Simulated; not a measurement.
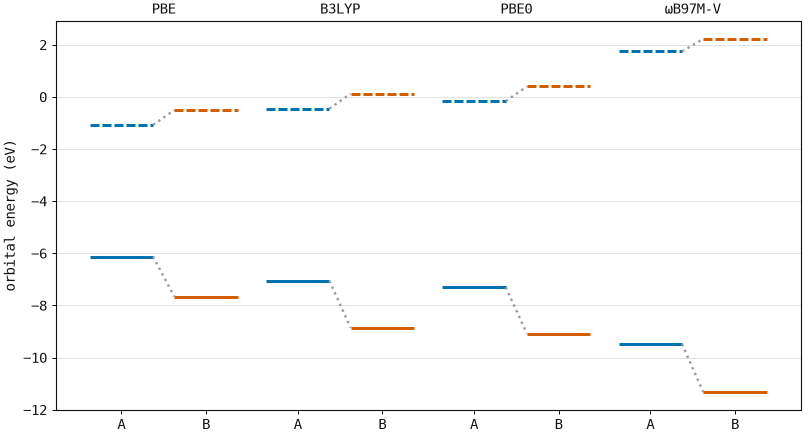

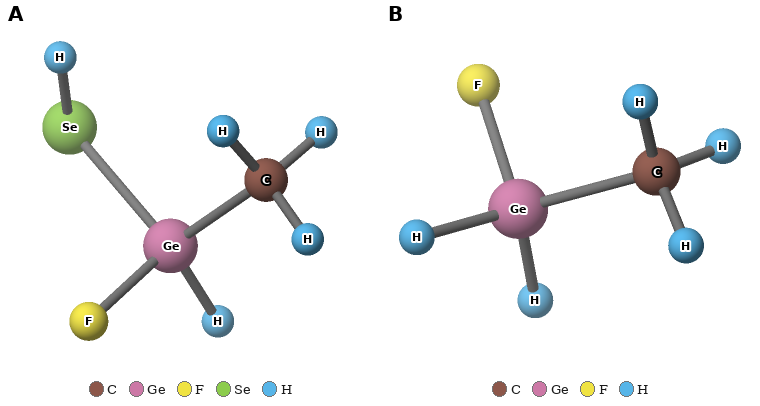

One change: A, CH₅FGeSe (SMILES [CH3][Ge@@H]([F])[SeH]), becomes B, CH₅FGe (SMILES [CH3][GeH2][F]). SeH on Ge is replaced by H. HOMO (solid) and LUMO (dashed) computed in def2-TZVPP at PBE0-D4/def2-TZVP geometries, both minima by their frequencies, gas phase. Empty levels above zero depend strongly on the basis.

Q: What does the change do to HOMO and LUMO?

A: PBE: the HOMO falls by 1.53 eV, the LUMO rises by 0.57 eV, and the separation goes from 5.05 to 7.15 eV. B3LYP: the HOMO falls by 1.80 eV, the LUMO rises by 0.57 eV, and the separation goes from 6.61 to 8.98 eV. PBE0: the HOMO falls by 1.78 eV, the LUMO rises by 0.56 eV, and the separation goes from 7.14 to 9.48 eV. ωB97M-V: the HOMO falls by 1.84 eV, the LUMO rises by 0.48 eV, and the separation goes from 11.23 to 13.55 eV.

Q: Do the functionals agree on the effect?

A: They agree on the direction for both levels; the HOMO shift lies between −1.84 and −1.53 eV and the LUMO shift between 0.48 and 0.57 eV, while the separations themselves differ by up to 6.4 eV between functionals.
